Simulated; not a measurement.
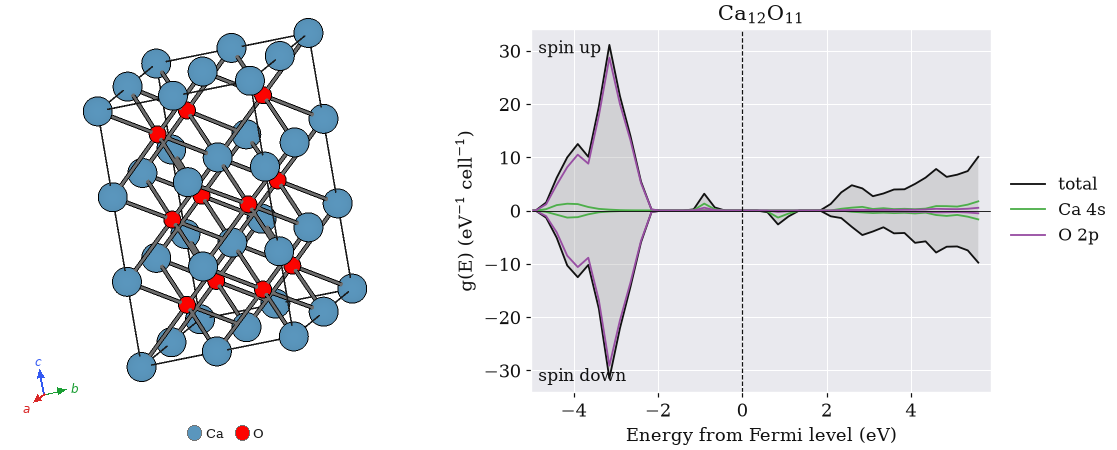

Density of states, beside the structure. Energies are counted from the Fermi level. The partial curves are projected on Löwdin-orthogonalised atomic shells; they sum to less than the total at higher energies, where shells without a projector contribute. Spin-down states are drawn negative.

System: Ca12O11 (defect cell), 23 atoms in the cell, cell charge +1 e.

```xyz
23
Lattice="0.0000 4.7945 4.7945 4.7945 0.0000 4.7945 7.1917 7.1917 0.0000" Properties=species:S:1:pos:R:3 pbc="T T T"
Ca    0.0000    0.0000    0.0000
Ca    2.3972    2.3972    0.0000
Ca    4.7945    4.7945    0.0336
Ca    2.3972    0.0336    2.3972
Ca    4.7945    2.3972    2.3972
Ca    7.1582    4.7945    2.3972
Ca    0.0336    2.3972    2.3972
Ca    2.3972    4.7945    2.3972
Ca    4.7945    7.1582    2.3972
Ca    2.3972    2.3972    4.7609
Ca    4.7945    4.7945    4.7945
Ca    7.1917    7.1917    4.7945
O     2.3972    2.3972    2.3972
O     4.7945    4.7945    2.3972
O     7.1917    7.1917    2.3972
O     4.7945    2.3972    4.7945
O     7.1917    4.7945    4.7945
O     9.5890    7.1917    4.7945
O     2.3972    4.7945    4.7945
O     4.7945    7.1917    4.7945
O     7.1917    9.5890    4.7945
O     4.7945    4.7945    7.1917
O     7.1917    7.1917    7.1917
```

DFT with r2SCAN, PAW plane waves, spin-polarised, 3×3×2 k mesh, Fermi-Dirac smearing of 0.1 eV.

> Is the cell magnetic? Give the net moment.

The two spin channels differ: the cell has a net moment of 1.0 μB, with spin up in the majority.

The atoms aren't at rest in this cell (largest force 0.9 eV/Å), so the relaxed material can differ. The cell carries a charge of +1 e on a uniform background.

The run behind this (23 atoms in its input) needed 3.8 min of wall time on 4 threads (processor not recorded). The program was a development build.
